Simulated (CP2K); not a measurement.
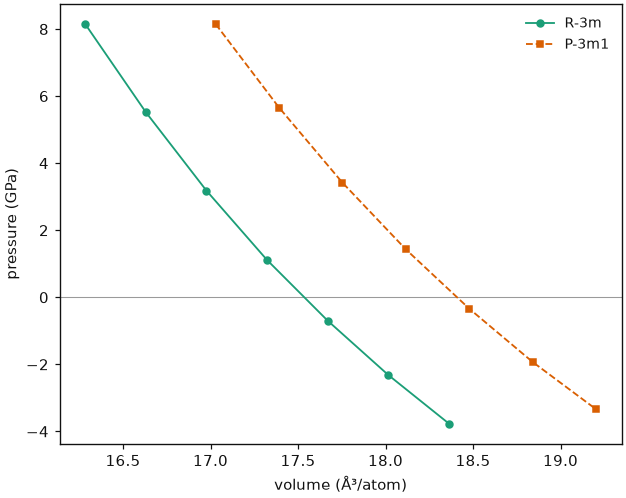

**Figure.** Pressure against volume, with one curve for each structure, for Ba₂Tl₅V₃O₁₂.

Settings that differ: R-3m: smearing width 0.01 eV; P-3m1: smearing width 0.05 eV.

The fitted equilibrium volumes, smallest first, are R-3m 17.531, P-3m1 18.401 Å³/atom. The fitted bulk moduli, smallest first, are P-3m1 87.2, R-3m 91.2 GPa. For R-3m, the pressure falls from 8.15 GPa at volume 16.28 Å³/atom to −3.77 GPa at 18.36 Å³/atom, and changes sign near 17.54 Å³/atom. For P-3m1, the pressure falls from 8.15 GPa at volume 17.03 Å³/atom to −3.34 GPa at 19.20 Å³/atom, and changes sign near 18.41 Å³/atom.

How it was computed, with CP2K 2026.2: DFT in Gaussian orbitals with a plane-wave density, collinear spins; energies at scaled volumes of the given cell, shape and fractions fixed, counted from the fit's minimum, third-order Birch-Murnaghan fit. Level: PBE, collinear spin.

k mesh 3×3×3; occupations Fermi–Dirac; potentials GTH PBE with SR DZVP basis; density cutoff 8163 eV.

Note: spin-orbit coupling left out, heavy elements; shape and atomic fractions are frozen while scaling, which makes layered, chain and framework solids too stiff.

Of two timed runs behind this (PBE equation of state; inputs of 22 atoms), the shorter took 37 min of wall time and the longer 55 min, on 8 threads of Arm Neoverse N1. The hosts were shared with other jobs, which can slow a run.
